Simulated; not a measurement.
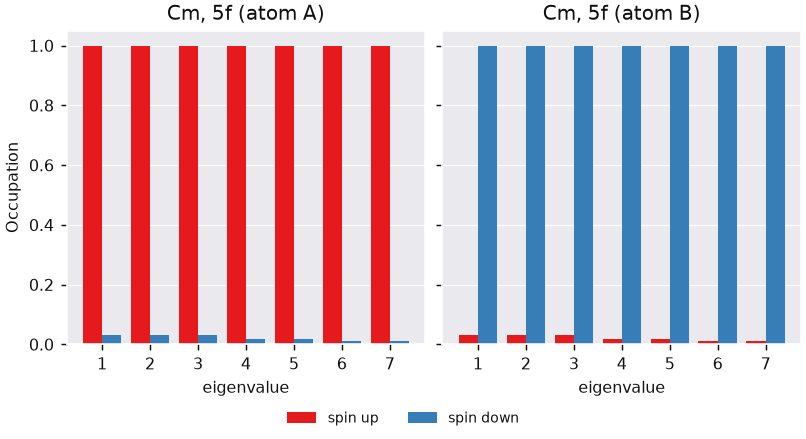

Eigenvalues of the local occupation matrix of the f shell, one panel for each unlike atom (Löwdin-orthogonalised atomic projectors). System: CmSe2, space group P4/nmm, 6 atoms in the cell, UAs2 type. Level of theory: DFT PBE+U, scalar-relativistic, plane waves, PAW, Ueff = 2 eV on Cm f, spin-polarised, 4×4×2 k mesh.

Counting eigenvalues over 0.6 as filled, Cm (atom A) has 7 filled f states (f⁷), 7 up and 0 down; the eigenvalues sum to 7.1; Cm (atom B) has 7 filled f states (f⁷), 0 up and 7 down; the eigenvalues sum to 7.1. The small eigenvalues come from mixing with neighbours' orbitals.

The run may have settled in a state above the lowest, so this need not be the ground state. The k mesh is coarse for this system. Spin-orbit coupling is left out, which matters for Cm.

Run time: the PBE+U single point behind this (6 atoms in its input) took 12 s (wall time) on 4 threads of Arm Neoverse V2, with a peak memory of 0.68 GiB. The host was shared with other jobs. The program was a development build.
